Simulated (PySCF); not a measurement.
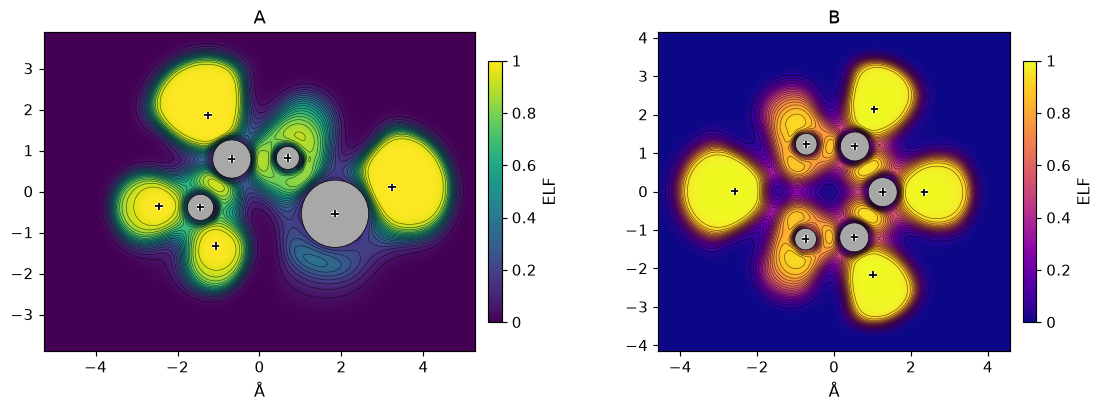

The ELF of 2 systems, each on a plane through atoms (crosses mark nuclei in the plane; grey discs cover the cores).

All numbers below come from PySCF, wB97X-D/def2-SVPD, SCF density, gas phase.

System 1: BGeH6NO (SMILES NB[O][GeH3]), the plane of atoms O3, B2 and H7. Geometry: PBE0-D3(BJ)/def2-SVP.

```csv
atom,x (Å),y (Å),z (Å)
N,1.5708,-0.4995,0.2646
B,1.0707,0.4816,-0.6112
O,-0.2539,0.7926,-0.7365
Ge,-1.6579,0.1032,0.1219
H,1.0103,-1.0722,0.8825
H,2.5600,-0.6955,0.3227
H,1.8607,1.0941,-1.2995
H,-1.7377,-1.4071,-0.1758
H,-1.4845,0.3352,1.6359
H,-2.8779,0.8504,-0.4266
```

System 2: C5H9BO3, the plane of atoms C6, C7 and C8. Geometry: PBE0-D3(BJ)/def2-SVP.

```yaml
atoms:
  - { symbol: C, position_ang: [2.4067, 0.6312, 0.6816] }
  - { symbol: O, position_ang: [1.1132, 0.2720, 0.3271] }
  - { symbol: C, position_ang: [1.0064, -0.3090, -0.9544] }
  - { symbol: B, position_ang: [-0.5244, -0.6412, -1.2676] }
  - { symbol: O, position_ang: [-1.3348, 0.6633, -1.1692] }
  - { symbol: C, position_ang: [-1.8928, 1.0198, -0.0879] }
  - { symbol: C, position_ang: [-2.0373, 0.1926, 1.0221] }
  - { symbol: C, position_ang: [-1.6312, -1.1288, 0.8644] }
  - { symbol: O, position_ang: [-1.0615, -1.5790, -0.1757] }
  - { symbol: H, position_ang: [3.0914, -0.2416, 0.7046] }
  - { symbol: H, position_ang: [2.3807, 1.0775, 1.6873] }
  - { symbol: H, position_ang: [2.8398, 1.3744, -0.0192] }
  - { symbol: H, position_ang: [1.4073, 0.3800, -1.7292] }
  - { symbol: H, position_ang: [1.6199, -1.2338, -1.0162] }
  - { symbol: H, position_ang: [-0.7374, -1.1467, -2.3515] }
  - { symbol: H, position_ang: [-2.3188, 2.0347, -0.0918] }
  - { symbol: H, position_ang: [-2.5364, 0.5331, 1.9266] }
  - { symbol: H, position_ang: [-1.8417, -1.8779, 1.6426] }
```

Which map belongs to which system?

Answer. Panel A is system 1, BGeH6NO: the plane holds N, B, O, Ge and H. B–O (1.37 Å): the ELF peaks at about 0.90 between the atoms; a short, strongly polar bond. Panel B is system 2, C5H9BO3: the plane holds O, C and H. C–O (1.27 Å): the ELF peaks at about 0.90 between the atoms, as expected for a polar covalent bond.

Of two timed runs behind this (TDDFT wB97X-D/def2-SVPD; inputs of 10 to 18 atoms), the shorter needed 2.1 min of wall time and the longer 14 min, on one thread of Intel Xeon at 2.5 GHz. The hosts were shared, so the times are rough.
